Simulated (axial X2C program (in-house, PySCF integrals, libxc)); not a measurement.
# Relativistic diatomic calculation, with input and output: TeTi

System: TeTi, single determinant with Ω = 1.
Method: PBE0, two-component X2C with atomic mean-field Coulomb and Gaunt terms, Te dyall-v3z, Ti dyall-v3z (cores contracted) (axial X2C program (in-house, PySCF integrals, libxc)).

The input:
```
{"zs": [52, 22], "q": 0, "bas": ["dyall-v3z", "dyall-v3z"], "levels": ["PBE0", "HF", "BP86", "M06"], "cc": false, "r0": 2.45, "npts": 10, "nst": 2, "ntry": 6}
```

The line is the task of a batch: nuclear charges, charge, bases, the levels to run, a first guess of the distance and further settings. This report covers PBE0 with spin-orbit coupling. The log is that of the reference distance 2.444 Å.

The run was one of a batch that the task file lists, launched with:
```bash
python <driver script> task.json out
```

Output:
```
two-component X2C + atomic mean field  PBE0
basis functions 203  fitting functions 1179  grid points 5804
iter        total energy     max residual
   1      -7644.004353479     1.00e+00
   2      -7644.056861004     1.63e-03
   3      -7644.056889610     1.81e-03
   4      -7644.056899611     1.22e-03
   5      -7644.056902547     2.13e-04
   6      -7644.056902793     5.72e-05
   7      -7644.056902862     3.54e-05
   8      -7644.056902885     1.93e-05
   9      -7644.056902886     3.19e-06
converged
one-electron -10980.79789308  Coulomb 3312.75657852  exact exchange -54.01585508  xc functional -165.46291890  nuclear repulsion 247.69997107  atomic mean-field constant -4.23678541
```

The points of the curve:

```csv
R (Å),E (hartree),"dipole (D; origin at the first atom, positive when the second is positive)",highest filled (eV),lowest empty (eV)
2.297,−7644.050775,5.79,−5.58,−2.28
2.371,−7644.055712,6.08,−5.65,−2.41
2.444,−7644.056903,6.36,−5.65,−2.54
2.530,−7644.054813,6.66,−5.50,−2.68
2.615,−7644.050086,6.92,−5.36,−2.81
```

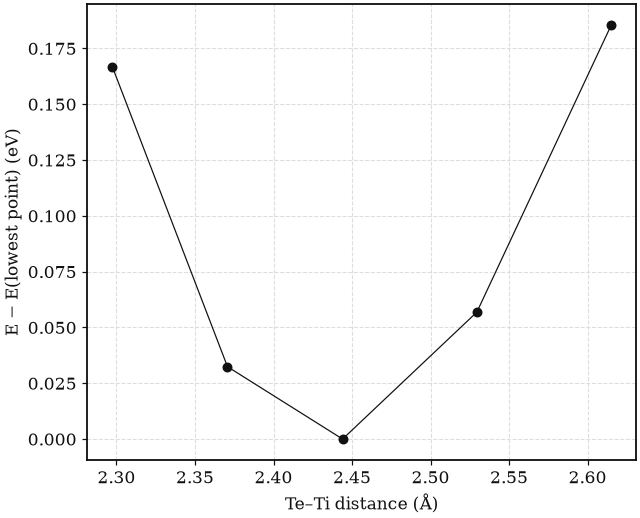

*Energy at 5 bond lengths, for one set of occupations held fixed; the line joins the points.*

A polynomial of degree 3 through 5 points gives rₑ = 2.435 Å, ωₑ = 336.4 cm⁻¹ and Bₑ = 0.08119 cm⁻¹. The minimum lies 3.29 eV below Te + Ti, each computed as one determinant at the same level.

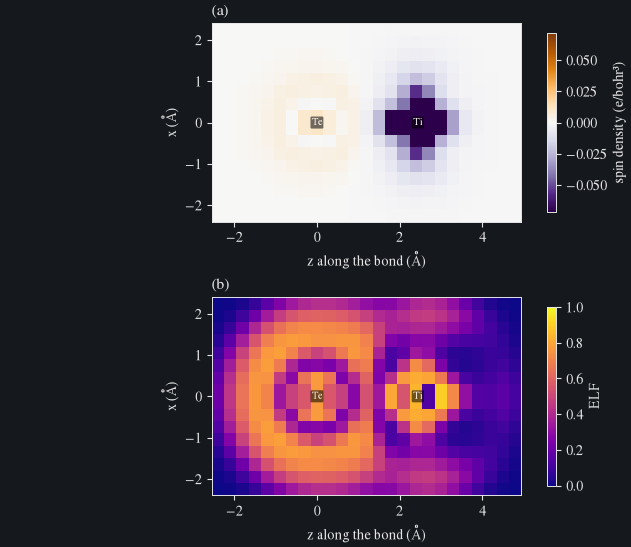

*(a) spin density; (b) electron localisation function, in a plane that holds the axis, at 2.44 Å, on points 0.3 Å apart (one half computed, the other mirrored); the structure near the nuclei is finer than these points.*

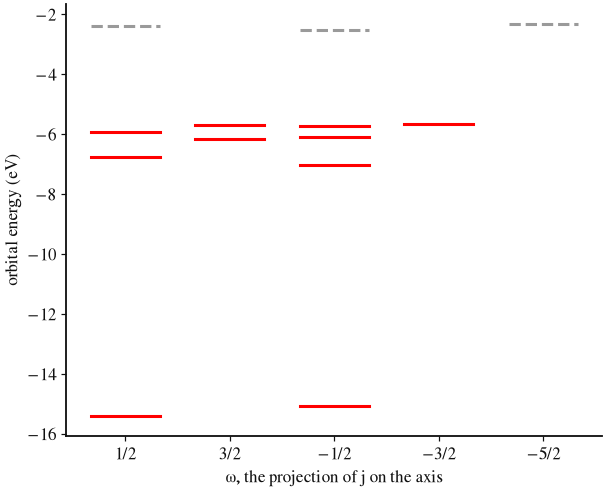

*Orbital energies near the frontier at 2.44 Å, filled (solid) and empty (dashed).*

The highest filled spinor (−3/2; 54 % Te p, 34 % Ti d) lies at −5.65 eV, the lowest empty one (−1/2; 44 % Ti p, 20 % Ti s) at −2.54 eV.

Results in brief:

- outcome: converged
- bond length rₑ: 2.435 Å
- ωₑ: 336.4 cm⁻¹
- energy at the minimum: −7644.05692 hartree
- depth below the fragments: 3.29 eV
- hardware: 1 thread of Arm Neoverse N1, 98 GiB of memory available, shared host
- wall time: 26 s
- peak memory: 0.43 GiB

Notes:

Caveats: 5 of the 10 points asked for were kept.
